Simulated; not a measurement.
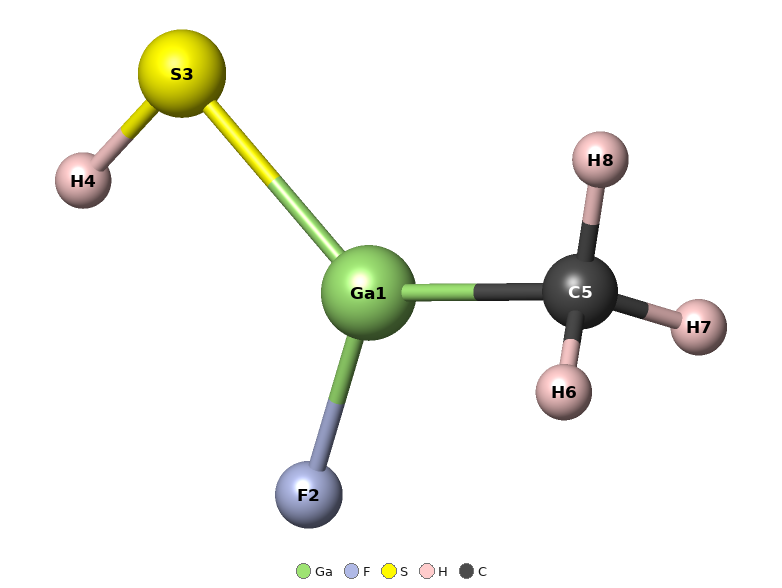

Harmonic vibrations computed with RKS PBE0-D4/def2-TZVP at a stationary point of the same level.

### Minimum or transition state?

A minimum: no imaginary frequency, and the lowest mode lies at 35 cm⁻¹.

### How many vibrational modes are there, and where do they lie?

18 modes: 35, 120, 155, 170, 291, 404, 594, 660, 682, 725, 770, 1232, 1446, 1447, 2712, 3065, 3152, 3169 cm⁻¹.

The PBE0-D4/def2-TZVP vibrational analysis behind this (8 atoms in its input) took 87 s of wall time on 4 threads (processor not recorded). The program was a development build.
